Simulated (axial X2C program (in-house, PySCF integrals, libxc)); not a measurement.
**Relativistic diatomic calculation, with input and output: PbFe**

System: PbFe, single determinant with M_S = 1 and |Λ| = 0.
Method: PBE0, spin-free X2C-1e, Pb dyall-cv3z, Fe dyall-cv3z (cores contracted) (axial X2C program (in-house, PySCF integrals, libxc)).

## Input
```
{"zs": [82, 26], "q": 0, "bas": ["dyall-cv3z", "dyall-cv3z"], "levels": ["PBE0", "HF", "PW91"], "cc": true, "r0": 2.6, "thr": -1.0, "nmax": 90, "npts": 10, "nst": 2, "ntry": 6}
```

The line is the task of a batch: nuclear charges, charge, bases, the levels to run, a first guess of the distance and further settings. This report covers PBE0 without spin-orbit coupling. The log is that of the reference distance 2.638 Å.

Launched within a batch (the task file carries these settings):
```bash
python <driver script> task.json out
```

## The program's output
```
spin-free X2C-1e  PBE0
basis functions 270  fitting functions 1457  grid points 5802
iter        total energy     max residual
   1     -22157.811088859     3.47e+01
   2     -22158.443758285     1.03e+00
   3     -22158.445622712     1.73e-01
   4     -22158.447518366     8.90e-01
   5     -22158.454584961     1.17e-01
   6     -22158.454962302     9.07e-02
   7     -22158.455267185     3.83e-02
   8     -22158.455277331     5.51e-03
   9     -22158.455280680     5.66e-03
  10     -22158.455281010     2.80e-03
  11     -22158.455281173     6.51e-04
  12     -22158.455281184     5.84e-04
  13     -22158.455281189     2.85e-05
  14     -22158.455281189     3.08e-05
  15     -22158.455281189     2.78e-06
converged
one-electron -31185.79746882  Coulomb 9050.60228817  exact exchange -110.98274883  xc functional -339.95203469  nuclear repulsion 427.67468297
```

## The points of the curve

| R (Å) | E (hartree) | dipole (D; origin at the first atom, positive when the second is positive) | highest filled (eV) | lowest empty (eV) |
| --- | --- | --- | --- | --- |
| 2.480 | −22158.455348 | 1.38 | −5.08 | −2.12 |
| 2.559 | −22158.456055 | 1.44 | −5.00 | −2.09 |
| 2.638 | −22158.455281 | 1.50 | −4.92 | −2.17 |
| 2.730 | −22158.453082 | 1.58 | −4.84 | −2.27 |
| 2.823 | −22158.449973 | 1.66 | −4.78 | −2.36 |

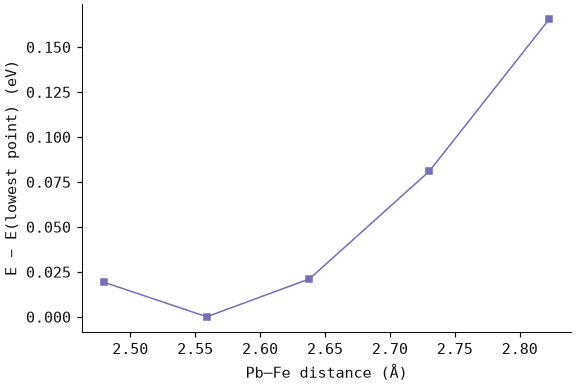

Figure 1. Energy at 5 bond lengths, for one set of occupations held fixed; the line joins the points. The lowest point is at 2.56 Å; the points are too few or too rough near it for spectroscopic constants. The lowest point lies 1.49 eV below Pb + Fe.

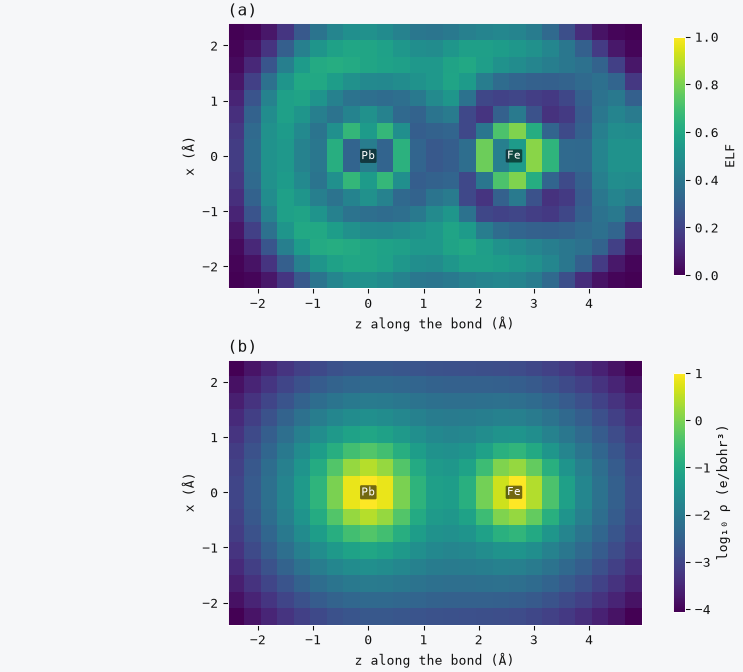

Figure 2. (a) electron localisation function; (b) electron density on a logarithmic scale, in a plane that holds the axis, at 2.64 Å, on points 0.3 Å apart (one half computed, the other mirrored); the structure near the nuclei is finer than these points.

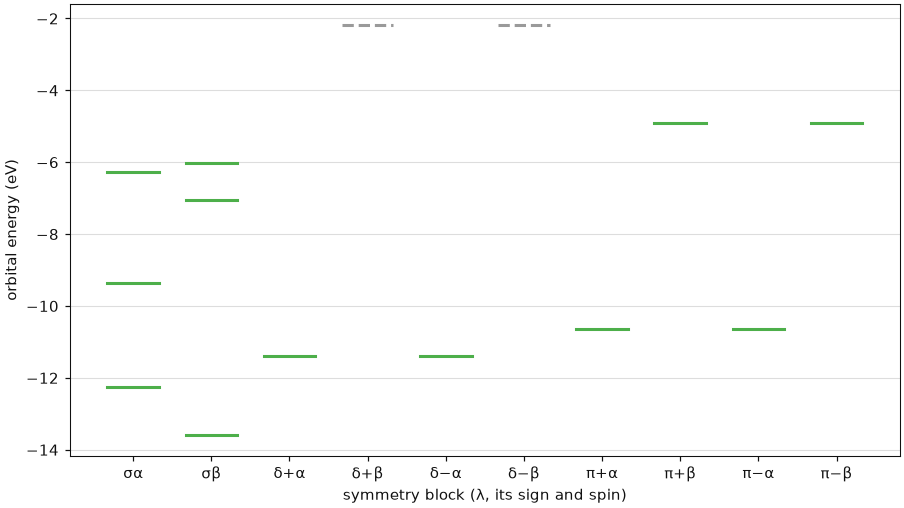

Figure 3. Orbital energies near the frontier at 2.64 Å, filled (solid) and empty (dashed); a label such as π−α means λ = −1 and α spin. The highest filled orbital (π−β; 69 % Pb p, 20 % Fe d) lies at −4.92 eV, the lowest empty one (δ+β; 100 % Fe d) at −2.17 eV.

## Key numbers

- outcome: converged
- largest ⟨S²⟩ along the curve: 3.86
- hardware: 1 thread of Arm Neoverse V1, 24 GiB of memory available, shared host
- wall time: 13 s
- peak memory: 0.91 GiB

## Remarks

⟨S²⟩ reaches 3.86 where a pure state of this multiplicity has 2.00, so the determinant is spin-contaminated. Limits: 5 of the 10 points asked for were kept.
